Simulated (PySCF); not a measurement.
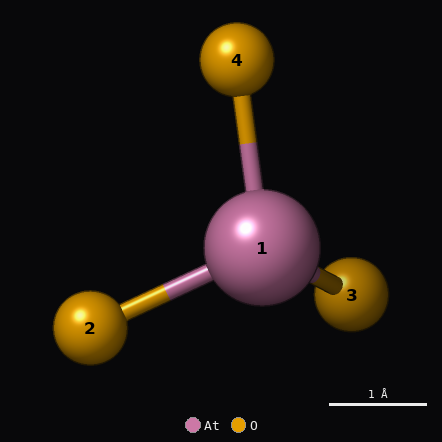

Orthographic view. Distant atoms are faded towards the background colour. The species has charge −1 and is a spin singlet. Computed geometry: PBE0/def2-SVPD with core potentials optimisation.

Write a Z-matrix (Å, degrees) in the order of the atom numbers, with these reference atoms: 2 to 1; 3 to 1, 2; 4 to 1, 2, 3.

```
At 
O    1   1.963
O    1   1.963   2   107.4
O    1   1.963   2   107.4   3   115.2
```

Time and hardware: the run behind this (4 atoms in its input) needed 18 s of wall time on 4 threads (processor not recorded).
